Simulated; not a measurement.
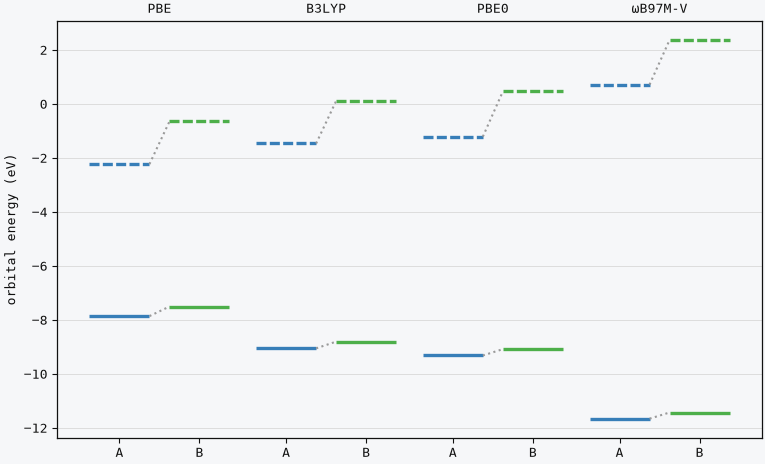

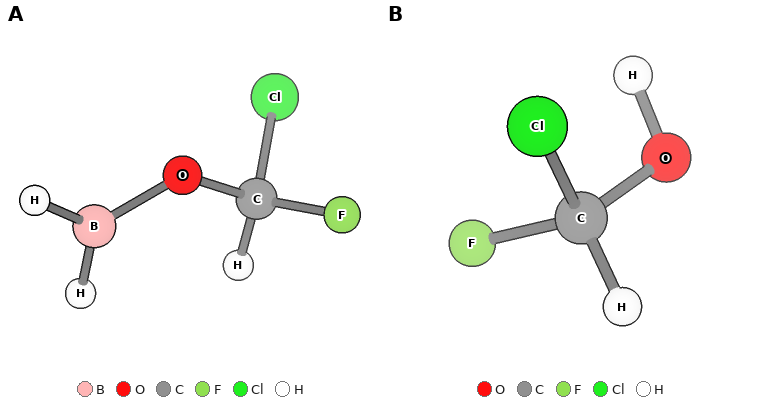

One change: A, CH₃BClFO (SMILES BO[C@H](F)Cl), becomes B, CH₂ClFO (SMILES O[C@H](F)Cl). BH₂ on O is replaced by H. HOMO (solid) and LUMO (dashed) computed in def2-TZVPP at PBE0-D4/def2-TZVP geometries, both minima by their frequencies, gas phase. Empty levels above zero depend strongly on the basis.

Q: What does the change do to HOMO and LUMO?

A: PBE: the HOMO rises by 0.35 eV, the LUMO rises by 1.58 eV, and the separation goes from 5.63 to 6.86 eV. B3LYP: the HOMO rises by 0.25 eV, the LUMO rises by 1.58 eV, and the separation goes from 7.59 to 8.92 eV. PBE0: the HOMO rises by 0.23 eV, the LUMO rises by 1.67 eV, and the separation goes from 8.11 to 9.54 eV. ωB97M-V: the HOMO rises by 0.23 eV, the LUMO rises by 1.65 eV, and the separation goes from 12.37 to 13.80 eV.

Q: Do the functionals agree on the effect?

A: They agree on the direction for both levels; the HOMO shift lies between 0.23 and 0.35 eV and the LUMO shift between 1.58 and 1.67 eV, while the separations themselves differ by up to 6.9 eV between functionals.

Note: one conformer of each flexible molecule.
